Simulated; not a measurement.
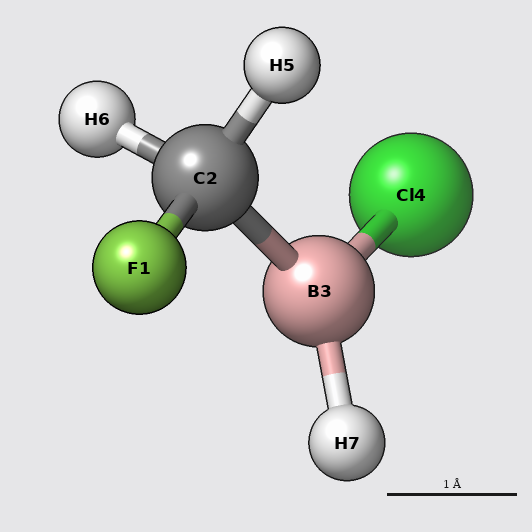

Numbered structure. The computed structure is the end point of a PBE-D4/def2-SVP optimisation. No frequency run is at hand to confirm it as a minimum.

Q: Describe the coordination of atom 2.

A: C2 has 4 neighbours (F1 at 1.39, B3 at 1.57, H5 at 1.12, H6 at 1.12 Å); the arrangement is tetrahedral.

Q: Describe the coordination of atom 3.

A: B3 has 3 neighbours (C2 at 1.57, Cl4 at 1.76, H7 at 1.21 Å); the arrangement is trigonal planar.

Q: What is the dihedral angle F1–C2–B3–Cl4?

A: 180° in size, that is anti.

Timing: the calculation behind this (7 atoms in its input) needed 11 s (wall time) on 2 threads of Arm Neoverse V2. The host was shared with other jobs. The program was a development build.
